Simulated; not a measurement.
The calculation's input:

```
crystal:
  periodic: [false, false, false]
  atoms:
    - { symbol: Si, position_ang: [0.0, 0.0, 0.0] }
    - { symbol: O, position_ang: [0.0, 0.0, 2.03] }
    - { symbol: H, position_ang: [-0.9095, -0.2814, 2.3671] }
    - { symbol: Cl, position_ang: [2.0086, 0.0, -0.7093] }
    - { symbol: H, position_ang: [-0.6877, 1.1914, -0.4862] }
    - { symbol: Si, position_ang: [-1.0456, -1.8115, -0.7393] }
    - { symbol: H, position_ang: [-1.7029, -2.4846, 0.3772] }
    - { symbol: H, position_ang: [-2.0454, -1.4265, -1.7311] }
    - { symbol: H, position_ang: [-0.0777, -2.7173, -1.3511] }
    - { symbol: H, position_ang: [0.9186, -1.3949, 0.555] }
    - { symbol: H, position_ang: [0.7199, -1.0931, 1.4744] }
basis:
  gaussian: { orbitals: "6-31G*" }
hamiltonian:
  xc: cam_b3lyp
relax:
  f_tol: 0.15
  max_steps: 25
  restrain:
    - { distance: [0, 9], at: 2.66, k: 30.0 }
    - { distance: [10, 1], at: 2.21, k: 30.0 }
    - { distance: [0, 1], at: 1.68, k: 30.0 }
    - { distance: [10, 9], at: 0.66, k: 30.0 }
output:
  orbitals: {}
```

Run with:

```sh
dft run input.yaml --threads 2 --pin off --max-ram 3072MiB --backend cpu --events-out ev --progress --plain --runs-dir out
```

The fields are those of the run's last geometry, not of the input's.

Not at a stationary point (largest force 1.6 eV/Å).

The calculation used RKS CAM-B3LYP/6-31G* in the program.

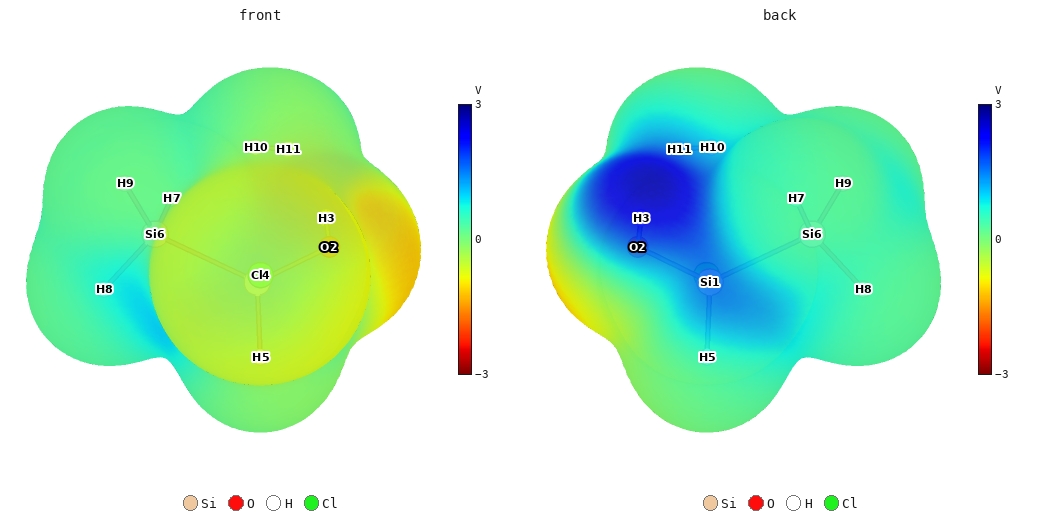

ClH₅OSi₂···H₂. The molecular electrostatic potential painted on the density surface at 0.001 e/bohr³, seen from the front and from behind; the colour scale runs from red (negative) to blue (positive).

Question: Where is the surface potential most negative and most positive?

Answer: The most negative region (about −1.2 V, or −28 kcal/mol for a unit charge) lies over O2, the most positive (about +2.5 V, or +58 kcal/mol for a unit charge) over H3. O2 is a likely acceptor of a hydrogen bond.

Cost: the CAM-B3LYP/6-31G* relaxation behind this (11 atoms in its input) took 24 s of wall time on 2 threads of Arm Neoverse V2, with a peak memory of 0.21 GiB. The host was shared with other jobs. The program was a development build.
